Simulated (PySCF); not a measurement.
**Run report: C$_{2}$F$_{5}$, geometry relaxation (part 1 of 2)**

C$_{2}$F$_{5}$, multiplicity 2, computed with HF/6-31G*, UHF (PySCF 2.14.0).

The geometry comes from this level: PBE0-D4/def2-TZVP symmetrised.

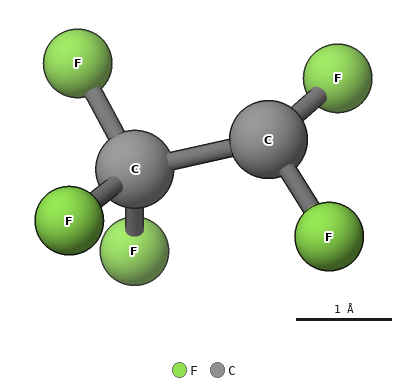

Figure 1. The starting structure (ball-and-stick view, seen at a tilt).

## Input file (input.py)
```python
# F[C](F)C(F)(F)F
from pyscf import gto, scf, symm
from pyscf.hessian import thermo
from pyscf.geomopt.geometric_solver import kernel as optimise

molecule = gto.M(
    atom='''
F      2.959931    -1.597488     1.014097
C      0.619479    -0.883628     1.411087
F     -0.867067    -2.797860     1.939515
C     -0.420532     0.910137    -0.561145
F      1.102472     2.887447    -0.794618
F     -2.701452     1.694311     0.125221
F     -0.619671    -0.203176    -2.821541
''',
    spin=1,
    verbose=3,
    basis='6-31g*',
    unit='bohr',
    max_memory=1860,
)

myscf = scf.UHF(molecule)
myscf.conv_tol = 1e-10
converged, mol_eq = optimise(myscf, maxsteps=80)
print('converged:', converged)
print(mol_eq.tostring())

myscf.reset(mol_eq)
molecule = mol_eq
myscf.kernel()
e_final = myscf.e_tot
print(f'total energy: {e_final:.8f} hartree')
hess = myscf.Hessian().kernel()
modes = thermo.harmonic_analysis(molecule, hess)
thermo.dump_normal_mode(molecule, modes)
symm.geom.TOLERANCE = 1e-3  # for the symmetry number
th = thermo.thermo(myscf, modes['freq_au'], 298.15, 101325)
thermo.dump_thermo(molecule, th)
```

Run as:
```bash
OMP_NUM_THREADS=1 python input.py
```

## The program's output
```
[file] SyntaxWarning: invalid escape sequence '\W'
  S = {(paw_set(r)[0], bool(re.search(r"spin_orbit\W+true|paw_fr", str((r.get("files") or {}).get("input") or "")) or re.search("(?i)spin.orbit\W+(value\W+)?(true|yes)|value\W+spin-orbit", json.dumps(r.get("inputs"), default=str)))) for r in records}

#|     Arguments passed to driver run_optimizer():      |#
customengine              <pyscf.geomopt.geometric_solver.PySCFEngine object>
maxiter                   80
----------------------------------------------------------
Custom engine selected.
Bonds will be generated from interatomic distances less than 1.20 times sum of covalent radii
21 internal coordinates being used (instead of 21 Cartesians)
Internal coordinate system (atoms numbered from 1):
Distance 1-2
Distance 2-3
Distance 2-4
Distance 4-5
Distance 4-6
Distance 4-7
Angle 1-2-3
Angle 1-2-4
Angle 3-2-4
Angle 2-4-5
Angle 2-4-6
Angle 2-4-7
Angle 5-4-6
Angle 5-4-7
Angle 6-4-7
Dihedral 1-2-4-5
Dihedral 1-2-4-6
Dihedral 1-2-4-7
Dihedral 3-2-4-5
Dihedral 3-2-4-6
Dihedral 3-2-4-7
Translation-X 1-7
Translation-Y 1-7
Translation-Z 1-7
Rotation-A 1-7
Rotation-B 1-7
Rotation-C 1-7
<class 'geometric.internal.Distance'> : 6
<class 'geometric.internal.Angle'> : 9
<class 'geometric.internal.Dihedral'> : 6
<class 'geometric.internal.TranslationX'> : 1
<class 'geometric.internal.TranslationY'> : 1
<class 'geometric.internal.TranslationZ'> : 1
<class 'geometric.internal.RotationA'> : 1
<class 'geometric.internal.RotationB'> : 1
<class 'geometric.internal.RotationC'> : 1
> ===== Optimization Info: ====
> Job type: Energy minimization
> Maximum number of optimization cycles: 80
> Initial / maximum trust radius (Angstrom): 0.100 / 0.300
> Convergence Criteria:
> Will converge when all 5 criteria are reached:
>  |Delta-E| < 1.00e-06
>  RMS-Grad  < 3.00e-04
>  Max-Grad  < 4.50e-04
>  RMS-Disp  < 1.20e-03
>  Max-Disp  < 1.80e-03
> === End Optimization Info ===

Geometry optimization cycle 1
Cartesian coordinates (Angstrom)
 Atom        New coordinates             dX        dY        dZ
   F   1.566328  -0.845354   0.536637    0.000000  0.000000  0.000000
   C   0.327814  -0.467596   0.746715    0.000000  0.000000  0.000000
   F  -0.458832  -1.480564   1.026347    0.000000  0.000000  0.000000
   C  -0.222536   0.481624  -0.296945    0.000000  0.000000  0.000000
   F   0.583403   1.527971  -0.420494    0.000000 -0.000000  0.000000
   F  -1.429547   0.896591   0.066264    0.000000 -0.000000  0.000000
   F  -0.327916  -0.107516  -1.493095    0.000000  0.000000  0.000000

WARN: HOMO -0.0697552815329421 >= LUMO -0.0697552815329421

converged SCF energy = -572.87315648117  <S^2> = 0.75590194  2S+1 = 2.0058933
--------------- UHF_Scanner gradients ---------------
         x                y                z
0 F     0.0083372468    -0.0021045605     0.0015777213
1 C     0.0001897085     0.0002445741    -0.0018250885
2 F    -0.0047393593    -0.0066261327     0.0047775746
3 C     0.0033950234    -0.0006181904     0.0112785588
4 F     0.0106645838     0.0130372880    -0.0021214356
5 F    -0.0161080554     0.0048129081     0.0042058598
6 F    -0.0017391478    -0.0087458866    -0.0178931904
----------------------------------------------
cycle 1: E = -572.873156481  dE = -572.873  norm(grad) = 0.0360051
Step    0 : Gradient = 1.361e-02/1.999e-02 (rms/max) Energy = -572.8731564812
Hessian Eigenvalues: 2.30000e-02 5.00000e-02 5.00000e-02 ... 6.03361e-01 6.37930e-01 6.40266e-01

Geometry optimization cycle 2
Cartesian coordinates (Angstrom)
 Atom        New coordinates             dX        dY        dZ
   F   1.544782  -0.834252   0.508377   -0.021546  0.011102 -0.028260
   C   0.324709  -0.446876   0.761998   -0.003105  0.020719  0.015283
   F  -0.460871  -1.463232   0.993333   -0.002039  0.017332 -0.033014
   C  -0.217961   0.473752  -0.287039    0.004575 -0.007872  0.009906
   F   0.574403   1.510977  -0.416364   -0.009000 -0.016994  0.004130
   F  -1.411940   0.888022   0.064602    0.017607 -0.008569 -0.001662
   F  -0.314408  -0.123234  -1.459479    0.013507 -0.015718  0.033616
converged SCF energy = -572.874231544366  <S^2> = 0.75537966  2S+1 = 2.0053724
--------------- UHF_Scanner gradients ---------------
         x                y                z
0 F    -0.0030467040    -0.0002801696    -0.0012628451
1 C    -0.0009951022     0.0054835308     0.0020980639
2 F     0.0017046610     0.0011058028    -0.0024273820
3 C     0.0023671292    -0.0043972293     0.0037711376
4 F    -0.0016582182    -0.0020374403     0.0004855005
5 F     0.0023704868    -0.0006539676    -0.0004462517
6 F    -0.0007422526     0.0007794732    -0.0022182232
----------------------------------------------
cycle 2: E = -572.874231544  dE = -0.00107506  norm(grad) = 0.0107266
Step    1 : Displace = 2.920e-02/3.949e-02 (rms/max) Trust = 1.000e-01 (=) Grad = 4.054e-03/6.258e-03 (rms/max) E (change) = -572.8742315444 (-1.075e-03) Quality = 0.747
Hessian Eigenvalues: 2.30000e-02 5.00000e-02 5.00000e-02 ... 6.14823e-01 6.38936e-01 6.67644e-01

Geometry optimization cycle 3
Cartesian coordinates (Angstrom)
 Atom        New coordinates             dX        dY        dZ
   F   1.553106  -0.836531   0.516932    0.008324 -0.002279  0.008555
   C   0.325399  -0.457532   0.751406    0.000690 -0.010656 -0.010592
   F  -0.462062  -1.468499   1.004296   -0.001191 -0.005267  0.010962
   C  -0.220594   0.478958  -0.291195   -0.002633  0.005207 -0.004157
   F   0.574092   1.515574  -0.418437   -0.000311  0.004597 -0.002073
   F  -1.414984   0.891648   0.063048   -0.003045  0.003626 -0.001554
   F  -0.316243  -0.118462  -1.460620   -0.001834  0.004773 -0.001141
converged SCF energy = -572.874375781355  <S^2> = 0.75558837  2S+1 = 2.0055806
--------------- UHF_Scanner gradients ---------------
         x                y                z
0 F     0.0002368878     0.0004235833     0.0005879524
1 C    -0.0000856096    -0.0013126576    -0.0023104202
2 F    -0.0002032871     0.0002527518     0.0006886606
3 C    -0.0003891147     0.0012518932    -0.0000697435
4 F    -0.0004765803    -0.0007639453    -0.0001932618
5 F     0.0006623240    -0.0003994489    -0.0004532236
6 F     0.0002553799     0.0005478235     0.0017500361
----------------------------------------------
cycle 3: E = -572.874375781  dE = -0.000144237  norm(grad) = 0.00387716
Step    2 : Displace = 9.654e-03/1.505e-02 (rms/max) Trust = 1.000e-01 (=) Grad = 1.465e-03/2.659e-03 (rms/max) E (change) = -572.8743757814 (-1.442e-04) Quality = 0.730
Hessian Eigenvalues: 2.30000e-02 5.00000e-02 5.00000e-02 ... 6.04638e-01 6.39012e-01 6.54731e-01

Geometry optimization cycle 4
Cartesian coordinates (Angstrom)
 Atom        New coordinates             dX        dY        dZ
   F   1.551720  -0.837402   0.515331   -0.001387 -0.000871 -0.001601
   C   0.325732  -0.455538   0.755453    0.000334  0.001995  0.004047
   F  -0.461186  -1.468702   1.002236    0.000876 -0.000203 -0.002060
   C  -0.220438   0.478489  -0.291101    0.000156 -0.000469  0.000094
   F   0.574359   1.516356  -0.418161    0.000267  0.000782  0.000276
   F  -1.415516   0.892242   0.063382   -0.000531  0.000594  0.000334
   F  -0.315957  -0.120290  -1.461710    0.000285 -0.001828 -0.001090
converged SCF energy = -572.874393119952  <S^2> = 0.75552511  2S+1 = 2.0055175
--------------- UHF_Scanner gradients ---------------
         x                y                z
0 F    -0.0000068802    -0.0000656520     0.0000455469
1 C     0.0000923949    -0.0000567449     0.0001577497
2 F     0.0000336169    -0.0000709967     0.0000322731
3 C    -0.0000300081     0.0002017481     0.0000636077
4 F     0.0001688753     0.0002083906     0.0000577333
5 F    -0.0002232274     0.0000864325     0.0001494343
6 F    -0.0000347714    -0.0003031777    -0.0005063449
----------------------------------------------
cycle 4: E = -572.87439312  dE = -1.73386e-05  norm(grad) = 0.000774826
Step    3 : Displace = 2.303e-03/4.528e-03 (rms/max) Trust = 1.000e-01 (=) Grad = 2.929e-04/5.912e-04 (rms/max) E (change) = -572.8743931200 (-1.734e-05) Quality = 0.905
Hessian Eigenvalues: 2.30000e-02 5.00000e-02 5.00000e-02 ... 6.12272e-01 6.38924e-01 6.55532e-01

Geometry optimization cycle 5
Cartesian coordinates (Angstrom)
 Atom        New coordinates             dX        dY        dZ
   F   1.551624  -0.837082   0.514803   -0.000096  0.000319 -0.000528
   C   0.325691  -0.455422   0.755526   -0.000041  0.000116  0.000073
   F  -0.461476  -1.468474   1.001811   -0.000290  0.000228 -0.000424
   C  -0.220310   0.478327  -0.290694    0.000128 -0.000162  0.000407
   F   0.574255   1.516044  -0.418322   -0.000104 -0.000313 -0.000161
   F  -1.415355   0.892059   0.063134    0.000161 -0.000183 -0.000248
   F  -0.315714  -0.120296  -1.460829    0.000243 -0.000006  0.000882
converged SCF energy = -572.874393721846  <S^2> = 0.75552299  2S+1 = 2.0055154
--------------- UHF_Scanner gradients ---------------
         x                y                z
0 F    -0.0000184325     0.0000043114    -0.0000073401
1 C     0.0000133038     0.0000140621     0.0000167503
2 F    -0.0000007912     0.0000048106    -0.0000139480
3 C     0.0000320330    -0.0000221868     0.0000961135
4 F    -0.0000283120    -0.0000349648    -0.0000383493
5 F     0.0000174039    -0.0000154899    -0.0000466905
6 F    -0.0000152050     0.0000494575    -0.0000065358
----------------------------------------------
cycle 5: E = -572.874393722  dE = -6.01894e-07  norm(grad) = 0.000144843
```

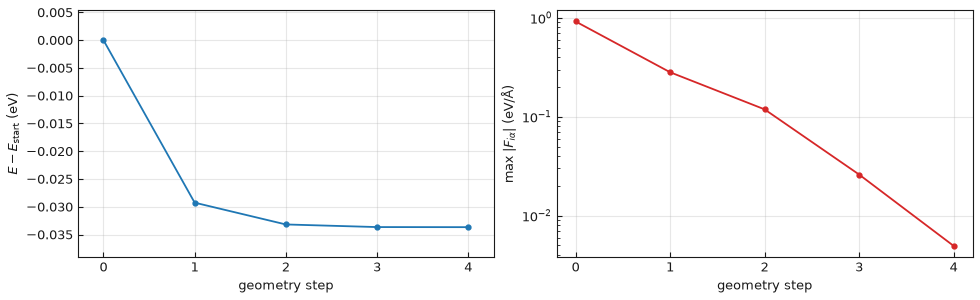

Figure 2. Progress of the relaxation, step by step (steps are counted from 0).

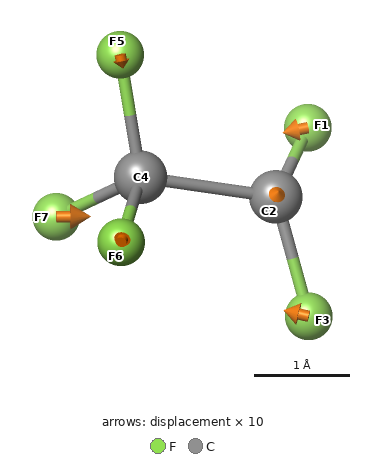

Figure 3. The starting structure with the displacements as orange arrows, magnified 10 times (ball-and-stick view, seen at a tilt). The two geometries are laid on each other by the best rigid fit. F7 moves most after the best rigid fit: 0.037 Å. By element the largest moves are F 0.037 Å, C 0.015 Å. Among the contacts that change: C4–F7 1.338 → 1.318 Å, C4–F5 1.327 → 1.313 Å, C2–C4 1.514 → 1.505 Å, C2–F3 1.313 → 1.306 Å. Over 4 geometry steps the energy falls by 0.034 eV. Largest force component: 0.92 eV/Å at the start, 0.0049 eV/Å at the end. (Atoms are counted from 1 in the order of the input.)

```
Step    4 : Displace = 5.381e-04/9.145e-04 (rms/max) Trust = 1.414e-01 (+) Grad = 5.475e-05/1.037e-04 (rms/max) E (change) = -572.8743937218 (-6.019e-07) Quality = 0.876
Hessian Eigenvalues: 2.30000e-02 5.00000e-02 5.00000e-02 ... 6.12272e-01 6.38924e-01 6.55532e-01
Converged! =D

converged: True
F           1.55162373       -0.83708246        0.51480335
C           0.32569140       -0.45542162        0.75552623
F          -0.46147623       -1.46847371        1.00181130
C          -0.22031031        0.47832655       -0.29069417
F           0.57425496        1.51604357       -0.41832241
F          -1.41535471        0.89205933        0.06313370
F          -0.31571423       -0.12029588       -1.46082874

WARN: HOMO -0.0726138838685086 >= LUMO -0.0726138838685086
```

The PySCF run behind this (7 atoms in its input) took 2.4 min of wall time on one thread of Arm Neoverse V2. The host was shared with other jobs.
